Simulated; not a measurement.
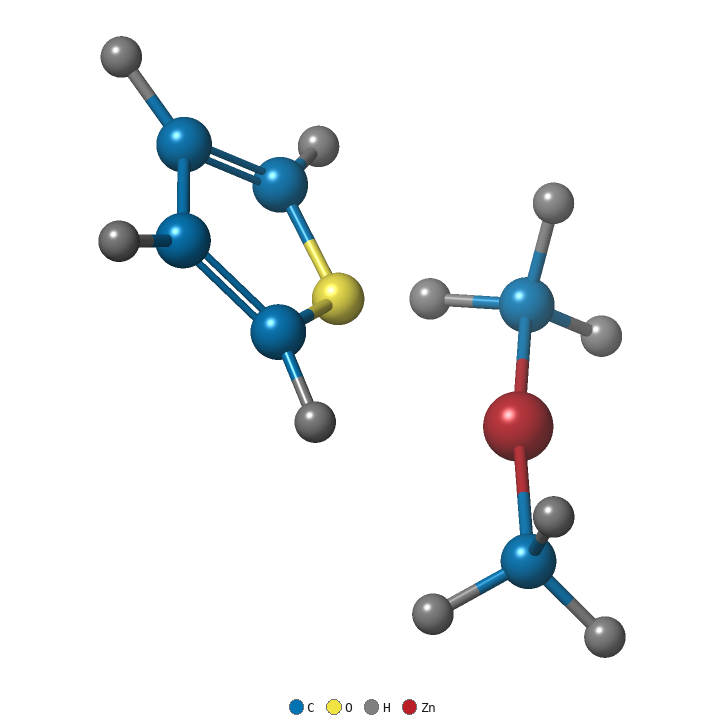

Computed geometry: PBE-D4/def2-SVP optimisation. No frequency run is at hand to confirm it as a minimum. Properties computed with RKS PBE-D4/def2-SVP.

Q: Estimate the dispersion correction.

A: −40.0 kJ/mol.

Q: Estimate the dipole moment.

A: 1.78 D.

Time and hardware: the run behind this (18 atoms in its input) took 18 s (wall time) on one NVIDIA H100 GPU, with 4 threads (processor not recorded). The GPU was shared, and the program was a development build.
